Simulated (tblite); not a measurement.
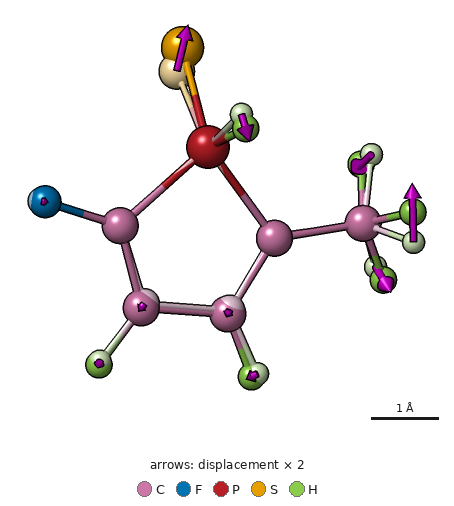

This is a relaxation of C₅H₆FPS. The starting structure is drawn faded, the final one solid; purple arrows show the displacements, 2 times their true length. The two geometries are superimposed by the best rigid fit.

Style: ball-and-stick. Shown from a free direction.

Computed with GFN2-xTB geometry optimisation, gas phase (tblite). 

Q: What happened in the run?

A: An H atom moves most after the best rigid fit: 0.45 Å. By element the largest moves are H 0.45 Å, S 0.37 Å, C 0.08 Å, F 0.06 Å, P 0.02 Å. Near-neighbour distances that change, for instance: P–S 1.701 → 1.928 Å, C–C 1.295 → 1.343 Å, C–F 1.377 → 1.333 Å, C–P 1.801 → 1.832 Å. Bond angles that change, for instance: C–P–H 113.2° → 104.5°, C–P–S 113.2° → 120.2°, H–C–H 113.5° → 107.5°. Among other motions, torsion angles change about C–C by about 20°. The energy falls by 1.844 eV in 82 geometry steps.

Cost: the GFN2-xTB geometry optimisation behind this (14 atoms in its input) took 0.55 s of wall time on one thread of Arm Neoverse V1, with a peak memory of 0.18 GiB. The host was shared with other jobs, which can slow a run.
